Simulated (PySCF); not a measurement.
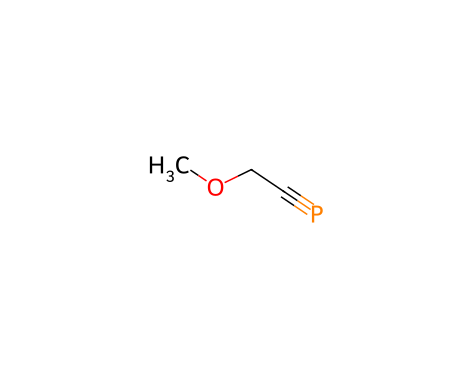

Structural formula above. Computed geometry: GFN2-xTB optimisation. No frequency run is at hand to confirm it as a minimum.

What does the molecule look like in three dimensions?

The molecule is C3H5OP. As SMILES it reads `COCC#P`. It has no ring. Among its groups: ether. This geometry has C1 symmetry. Coordination: 2 C tetrahedral; 1 O bent; 1 C linear.

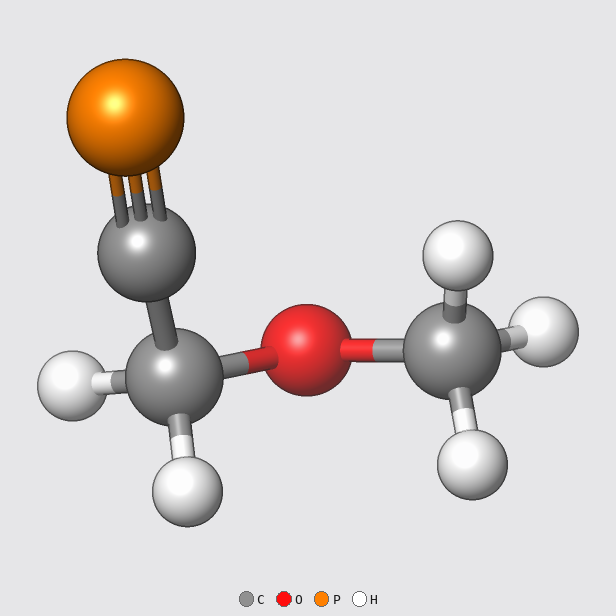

Run time: the TDDFT CAM-B3LYP/def2-SVPD run behind this (10 atoms in its input) needed 14 s on one thread of Arm Neoverse V2, with a peak memory of 0.62 GiB. The host was shared with other jobs, which can slow a run.
